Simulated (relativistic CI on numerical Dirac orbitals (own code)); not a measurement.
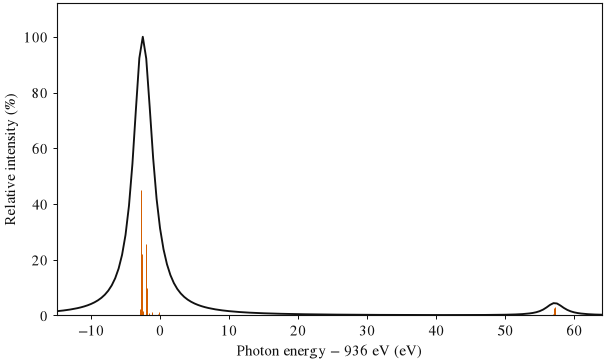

N₄,₅ X-ray absorption of Cf²⁺ (californium, Z = 98), [Rn] 5f¹⁰, in a field of Oh symmetry with B40 = 2,690, B60 = 870 cm⁻¹ (Wybourne parameters). Sticks are the strongest transitions, on a scale of their own. Multiplet model: relativistic Dirac–Coulomb–Breit theory, one configuration a step, Slater integrals scaled by 0.8, 300 K, Voigt broadening (Lorentzian 3 eV, Gaussian 0.5 eV full widths), computed with a radial Dirac CI code.

Describe the spectrum.

Answer. The main maxima lie at 933.5 eV (100), heights in % of the largest; the centroid is at 936.0 eV. The lower edge holds 0.96 of the intensity (branching ratio, edges parted at 966 eV), and the core spin-orbit splitting of the orbitals is 60.1 eV. The ground state has S = 1.81.

Note: free-ion energies, so absolute edge positions are off by a few eV from solids.
